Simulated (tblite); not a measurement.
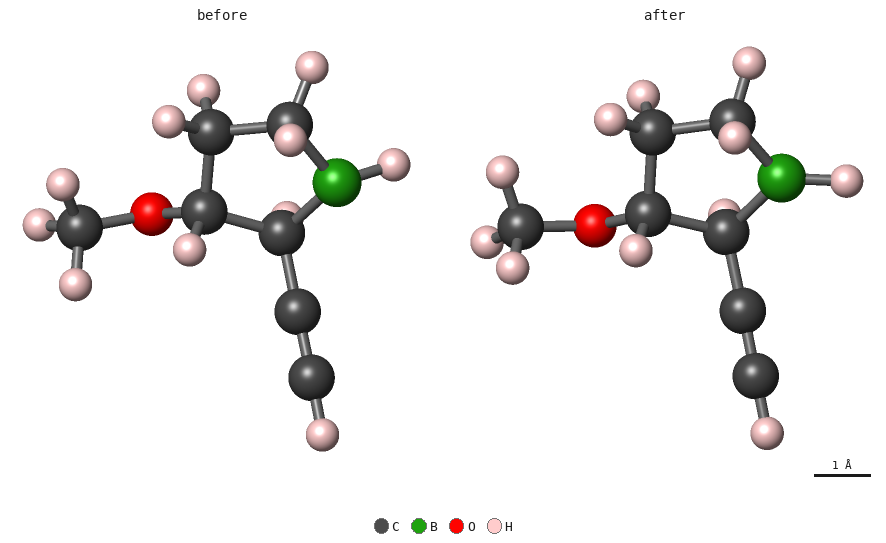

The structure of C7H11BO before (left) and after (right) a relaxation, at one scale.

A ball-and-stick model, seen at a tilt.

Level of theory: tblite, GFN2-xTB geometry optimisation, gas phase. 

Summarise the run.

Over 72 geometry steps the energy falls by 46.4 kJ/mol. The largest move after the best rigid fit is that of an H atom, 0.52 Å. By element the largest moves are H 0.52 Å, O 0.23 Å, C 0.18 Å, B 0.10 Å. Among the contacts that change: C–H 1.116 → 1.090 Å, C–C 1.221 → 1.197 Å, C–H 1.127 → 1.103 Å, C–O 1.413 → 1.402 Å. Bond angles that change, for instance: C–B–H 120.3° → 127.5°, C–B–H 119.0° → 125.9°, B–C–H 110.2° → 116.8°.

Cost: the GFN2-xTB geometry optimisation behind this (20 atoms in its input) took 0.83 s of wall time on one thread of Arm Neoverse N1, with a peak memory of 0.18 GiB. The host was shared with other jobs, which can slow a run.
